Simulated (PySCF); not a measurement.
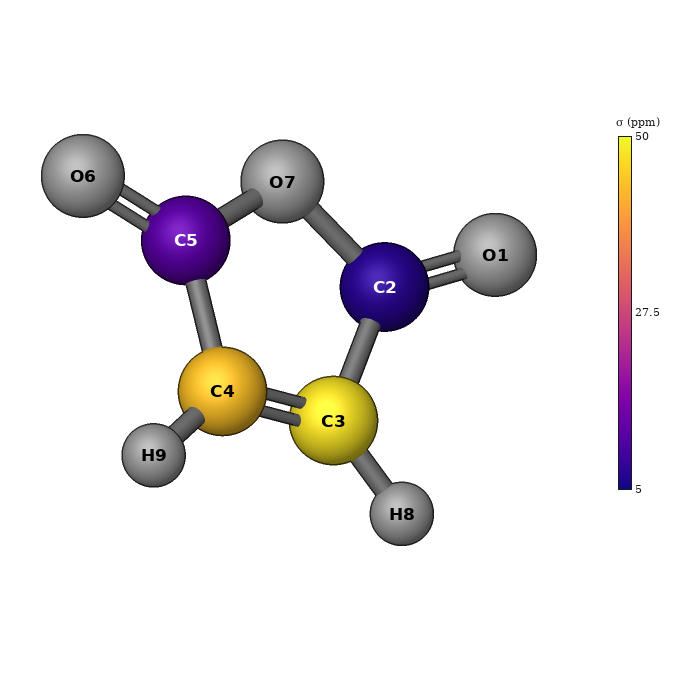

Atoms are coloured by their isotropic NMR shieldings (C only, the others grey). Geometry: a frame of a GFN2-xTB molecular-dynamics simulation, not a minimum. Level of theory: GIAO PBE0/pcSseg-1 NMR shielding, non-relativistic, gas phase (PySCF 2.14.0).

Give the isotropic NMR shieldings of the C atoms atom by atom.

| atom | σ (ppm) |
| --- | --- |
| C2 | 7.0 |
| C3 | 47.6 |
| C4 | 44.1 |
| C5 | 12.3 |

The PBE0/pcSseg-1 NMR shielding run behind this (9 atoms in its input) took 8.1 s of wall time on one thread of Intel Xeon Platinum 8488C, with a peak memory of 0.58 GiB. The host was shared, so the time is rough.
